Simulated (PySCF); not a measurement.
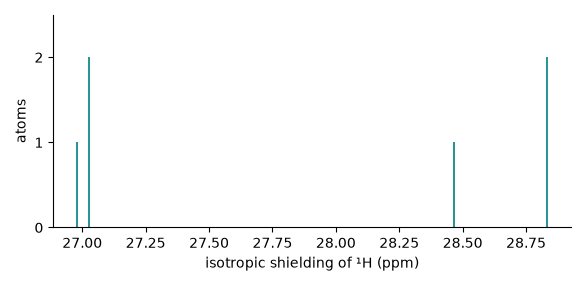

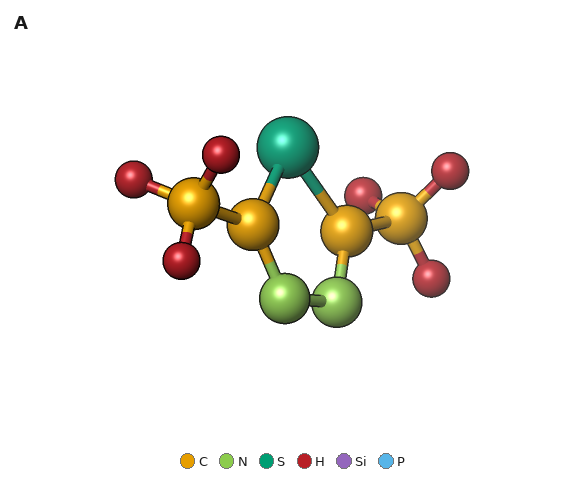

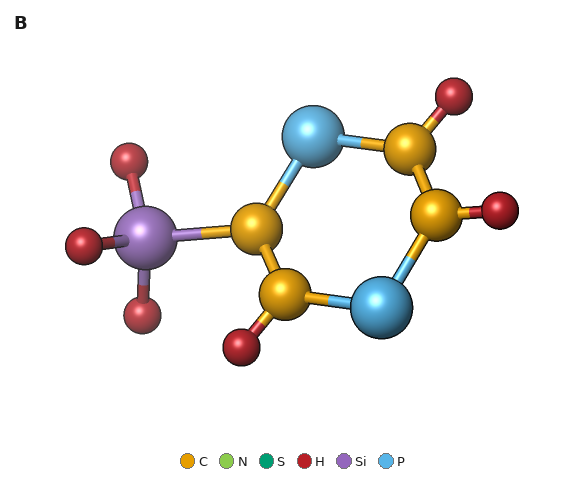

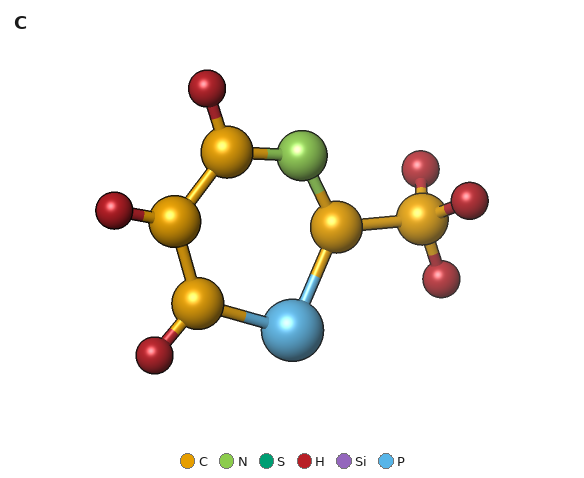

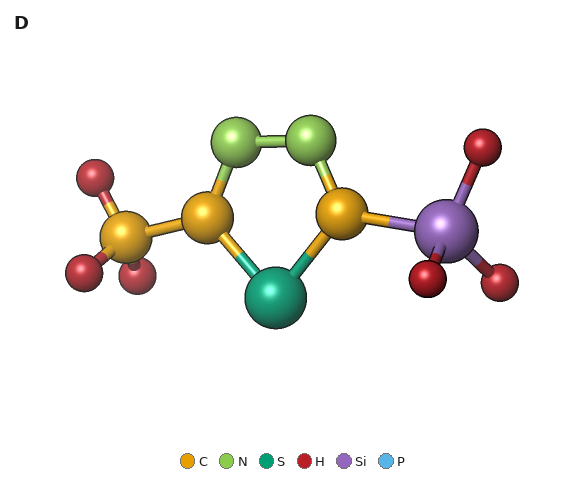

The sticks are computed shieldings of one of the molecules, for one fixed geometry (GFN2-xTB) with near-equal lines merged to their mean. Low shielding means a high chemical shift. Method: GIAO PBE0/pcSseg-1 NMR shielding, non-relativistic, gas phase (PySCF 2.14.0).

Match the spectrum to a structure.

Answer. D, `Cc1nnc([SiH3])s1`. Its 6 H atoms give lines at 26.98, 27.03 (2 atoms), 28.47, 28.83 (2 atoms) ppm.

The geometry is semi-empirical. Around P, Si such bond lengths and angles can be off by a tenth of an ångström or more and by several degrees, and values that hang on the shape move with them.

Run times: 4 timed runs behind this (PBE0/pcSseg-1 NMR shielding; inputs of 13 atoms) took 49 to 86 s of wall time each, on one thread (processor not recorded).
